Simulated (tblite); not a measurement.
**C4H4S (SMILES C=C1C=C1S) at IPEA1-xTB**

Aim: the electronic atomisation energy of C4H4S at IPEA1-xTB, from 4 runs. 

The results are computed with tblite 0.8.0.

10 further runs of the same task are left out: 10 set aside as unsound or not needed.

## Step 1: Starting point

C4H4S: 9 atoms, total charge 0, spin state singlet. SMILES: `C=C1C=C1S`. The coordinates come from a GFN2-xTB relaxation. This is one conformer, not always the lowest.

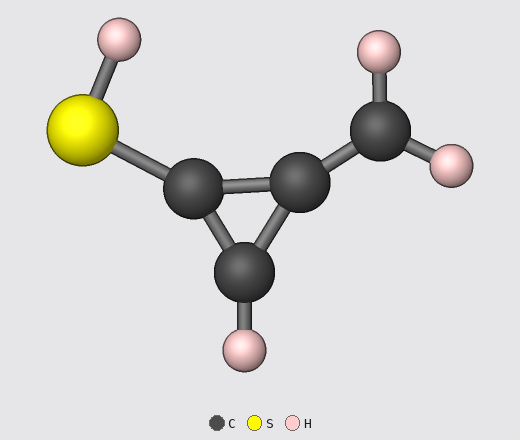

The structure, seen from a chosen angle (carbon dark grey, sulfur yellow, hydrogen pink).

## Step 2: Energy and forces at IPEA1-xTB

File start.xyz:

```xyz
9

C      0.751820     0.479540    -1.382580
C      0.344520    -0.169910    -0.320170
C      0.329250    -1.286060     0.602140
C     -0.490030    -0.268440     0.865020
S     -1.678770     0.426390     1.876390
H      0.357000     1.447100    -1.640140
H      1.498860     0.065270    -2.036490
H      0.706410    -2.240550     0.874430
H     -1.819060     1.546660     1.161400
```

File calc.py:

```python
import json
import numpy as np
from tblite.interface import Calculator
from tblite.interface import symbols_to_numbers

symbols = list(map(str, np.loadtxt("start.xyz", skiprows=2, usecols=0, dtype=str, ndmin=1)))
numbers = np.array(symbols_to_numbers(symbols))
positions = np.loadtxt("start.xyz", skiprows=2, usecols=(1, 2, 3), ndmin=2) / 0.5291772

xtb = Calculator("IPEA1-xTB", numbers, positions, charge=0, uhf=0)
xtb.set("verbosity", 0)
xtb.set("accuracy", 0.1)
xtb.add("spin-polarization", 1.0)
wfn = xtb.singlepoint()

print(f"E(total): {wfn.get('energy') * 2625.4996:.8f} kJ/mol")
eps = np.atleast_2d(wfn.get("orbital-energies")) * 27.211386
occ = np.atleast_2d(wfn.get("orbital-occupations"))
filled = occ.sum(axis=0) if eps.shape[0] == 1 else occ[0]
homo = np.nonzero(filled > 0.5)[0].max()
print(f"HOMO {eps[0, homo]:.4f} eV")
if homo + 1 < eps.shape[1]:
    print(f"LUMO {eps[0, homo + 1]:.4f} eV, gap {eps[0, homo + 1] - eps[0, homo]:.4f} eV")
mu = wfn.get("dipole") * 2.541746
print(f"Dipole moment: {np.linalg.norm(mu):.4f} D, components " + " ".join(f"{c:.4f}" for c in mu))
q = wfn.get("charges")
g = wfn.get("gradient")
print("atom     charge      dE/dx        dE/dy        dE/dz   (Eh/bohr)")
for i, s in enumerate(symbols):
    print(f"{s:<2}{i + 1:<3} {q[i]:9.4f} {g[i, 0]:12.7f} {g[i, 1]:12.7f} {g[i, 2]:12.7f}")
print(f"gradient norm {np.linalg.norm(g):.6f} Eh/bohr")
out = {k: np.asarray(wfn.get(k)).tolist() for k in ("energy", "gradient", "charges", "dipole", "orbital-energies", "orbital-occupations")}
out.update(symbols=symbols, positions=(positions * 0.529177210903).tolist())
json.dump(out, open("results.json", "w"))
```

On the command line:

```
$ python calc.py
```

Standard output:

```text
E(total): -40562.20126586 kJ/mol
HOMO -9.9373 eV
LUMO -5.9544 eV, gap 3.9828 eV
Dipole moment: 0.6754 D, components -0.4594 0.1950 0.4552
atom     charge      dE/dx        dE/dy        dE/dz   (Eh/bohr)
C 1     -0.1211   -0.0001556    0.0022279   -0.0016048
C 2     -0.0074    0.0038452    0.0004612   -0.0055963
C 3     -0.0314    0.0017425   -0.0014765   -0.0011031
C 4      0.0304   -0.0006820    0.0022806   -0.0008594
S 5     -0.1164   -0.0008865   -0.0103464    0.0094396
H 6      0.0196    0.0015343   -0.0055755    0.0025181
H 7      0.0189   -0.0048640    0.0008912    0.0057237
H 8      0.0762   -0.0010135    0.0022942   -0.0004790
H 9      0.1311    0.0004795    0.0092433   -0.0080389
gradient norm 0.022748 Eh/bohr
```

Run time: 0.41 s. Hardware: 1 thread of Intel Xeon at 2.50GHz (Skylake/Cascade Lake), shared host.

## Step 3: The C atom: a single-point energy at IPEA1-xTB

File calc.py:

```python
import json
import numpy as np
from tblite.interface import Calculator

symbols = ["C"]
numbers = np.array([6])
positions = np.array([  # bohr
    [0.000000, 0.000000, 0.000000],
])

calc = Calculator("IPEA1-xTB", numbers, positions, charge=0, uhf=2)
calc.set("verbosity", 0)
calc.set("accuracy", 0.1)
calc.add("spin-polarization", 1.0)
result = calc.singlepoint()

print(f"Total energy: {result.get('energy') * 2625.4996:.8f} kJ/mol")
eps = np.atleast_2d(result.get("orbital-energies")) * 27.211386
occ = np.atleast_2d(result.get("orbital-occupations"))
filled = occ.sum(axis=0) if eps.shape[0] == 1 else occ[0]
homo = np.nonzero(filled > 0.5)[0].max()
print(f"HOMO {eps[0, homo]:.4f} eV")
if homo + 1 < eps.shape[1]:
    print(f"LUMO {eps[0, homo + 1]:.4f} eV, gap {eps[0, homo + 1] - eps[0, homo]:.4f} eV")
mu = result.get("dipole") * 2.541746
print(f"|mu|: {np.linalg.norm(mu):.4f} D, components " + " ".join(f"{c:.4f}" for c in mu))
q = result.get("charges")
print("Charges:", " ".join(f"{s}{i + 1}={c:+.4f}" for i, (s, c) in enumerate(zip(symbols, q))))
out = {k: np.asarray(result.get(k)).tolist() for k in ("energy", "gradient", "charges", "dipole", "orbital-energies", "orbital-occupations")}
out.update(symbols=symbols, positions=(positions * 0.529177210903).tolist())
json.dump(out, open("results.json", "w"))
```

Run the same way, it converges to -1.93940 Eh (log not shown).

## Step 4: The H atom: the energy at IPEA1-xTB

File script.py:

```python
"""IPEA1-xTB single point"""
import json
import numpy as np
from tblite.interface import Calculator

symbols = ["H"]
numbers = np.array([1])
positions = np.array([
    [0.000000, 0.000000, 0.000000],
]) / 0.52917721

tb = Calculator("IPEA1-xTB", numbers, positions, charge=0, uhf=1)
tb.set("verbosity", 0)
tb.set("accuracy", 0.1)
tb.add("spin-polarization", 1.0)
res = tb.singlepoint()

print(f"Energy: {res.get('energy') * 27.211386:.8f} eV")
eps = np.atleast_2d(res.get("orbital-energies")) * 27.211386
occ = np.atleast_2d(res.get("orbital-occupations"))
filled = occ.sum(axis=0) if eps.shape[0] == 1 else occ[0]
homo = np.nonzero(filled > 0.5)[0].max()
print("  MO   occupation   energy/eV")
for i in range(max(0, homo - 4), min(eps.shape[1], homo + 5)):
    print(f"{i + 1:4d} {filled[i]:10.4f} {eps[0, i]:12.4f}")
mu = res.get("dipole") * 2.541746
print(f"dipole: {np.linalg.norm(mu):.4f} D, components " + " ".join(f"{c:.4f}" for c in mu))
q = res.get("charges")
print("Charges:", " ".join(f"{s}{i + 1}={c:+.4f}" for i, (s, c) in enumerate(zip(symbols, q))))
out = {k: np.asarray(res.get(k)).tolist() for k in ("energy", "gradient", "charges", "dipole", "orbital-energies", "orbital-occupations")}
out.update(symbols=symbols, positions=(positions * 0.529177210903).tolist())
json.dump(out, open("results.json", "w"))
```

Run the same way, it converges to -0.42249 Eh (log not shown).

## Step 5: The S atom: a single-point energy at IPEA1-xTB

File input.xyz:

```xyz
1

S      0.000000     0.000000     0.000000
```

File calc.py:

```python
# IPEA1-xTB single point with ASE
import json
import numpy as np
from ase.io import read
from tblite.ase import TBLite
from ase.units import Debye

molecule = read("input.xyz")
start = molecule.get_positions()

molecule.calc = TBLite(
    method="IPEA1-xTB",
    multiplicity=3,
    accuracy=0.1,
    spin_polarization=1.0,
)
print(f"Potential energy: {molecule.get_potential_energy():.6f} eV")
print(f"Dipole: {np.linalg.norm(molecule.get_dipole_moment()) / Debye:.4f} D")
print("Charges:", np.round(molecule.get_charges(), 4))
json.dump(dict(energy=molecule.get_potential_energy(), forces=molecule.get_forces().tolist(), dipole=molecule.get_dipole_moment().tolist(), charges=molecule.get_charges().tolist(),
               symbols=molecule.get_chemical_symbols(), start=start.tolist(), final=molecule.positions.tolist()), open("results.json", "w"))
```

Run the same way, it converges to -3.61676 Eh (log not shown).

## Step 6: What came out

Level: IPEA1-xTB.

| quantity | value |
| --- | --- |
| molecule: total energy | -15.44933 Eh |
| molecule: dipole moment | 0.68 D |
| molecule: HOMO energy | -9.94 eV |
| molecule: LUMO energy | -5.95 eV |
| molecule: HOMO–LUMO gap | 3.98 eV |
| molecule: largest force on an atom | 0.722 eV/Å |
| C atom: total energy | -1.93940 Eh |
| C atom: dipole moment | 0.00 D |
| C atom: HOMO energy (as the program lists it) | -11.01 eV |
| C atom: LUMO energy (as the program lists it) | -4.73 eV |
| C atom: largest force on an atom | 0.000 eV/Å |
| H atom: total energy | -0.42249 Eh |
| H atom: dipole moment | 0.00 D |
| H atom: HOMO energy (as the program lists it) | -12.47 eV |
| H atom: largest force on an atom | 0.000 eV/Å |
| S atom: total energy | -3.61676 Eh |
| S atom: dipole moment | 0.00 D |
| S atom: largest force on an atom | 0.000 eV/Å |
| electronic atomisation energy | 64.899 eV |

What this shows: Taking the molecule apart into free atoms costs 64.90 eV (1497 kcal/mol), before zero-point energy and without spin-orbit coupling. The largest force (molecule) is 0.72 eV/Å: the shape isn't a stationary point for this species at this level. Tight-binding and semi-empirical models aren't fitted to free atoms, so this value can be far from the true one.
